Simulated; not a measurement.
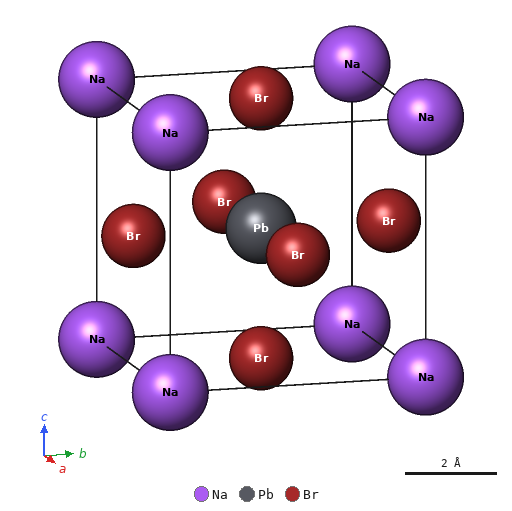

Shown here is a spheres-only view of the crystal, taken slightly off an axis. Lines trace the edges of the conventional unit cell.

NaPbBr$_{3}$, cubic perovskite, space group Pm-3m (No. 221), a = 5.851 Å, b = 5.851 Å, c = 5.851 Å, α = 90.00°, β = 90.00°, γ = 90.00°. Starting structure: a structure type filled with these elements by a generator (whether the compound takes this form wasn't checked). The cell was then strained or its atoms displaced on purpose. The program was used for an electronic-structure calculation on it.

This one geometry was computed with an electronic-structure code (DFT, plane waves, PAW) at three levels of theory: HSE06, PBE and r2SCAN. It was relaxed with r2SCAN and then strained.

How does the band gap change with the level of theory?

Answer. PBE: a gap of 1.38 eV, indirect; r2SCAN: a gap of 1.89 eV, direct; HSE06: a gap of 2.04 eV, indirect.

Collect the results in a table.

Answer.
| level | cutoff (eV) | k-mesh of the run's cell | gap (eV) | pressure (GPa) |
| --- | --- | --- | --- | --- |
| HSE06 | 420 | 4×4×4 | 2.04 | 0.8 |
| PBE | 420 | 4×4×4 | 1.38 | 1.1 |
| r2SCAN | 500 | 4×4×4 | 1.89 | 0.7 |

Gaps are taken on the k-mesh, the band path or extra points of each run.

Wall times with 5 atoms in the input: PBE single point, 2.6 s; r2SCAN single point, 5.8 s; HSE06 single point, 1.9 min. They ran on 4 threads of Arm Neoverse N1. The times give a sense of scale, and aren't a controlled comparison. The hosts were shared, and the program was a development build.
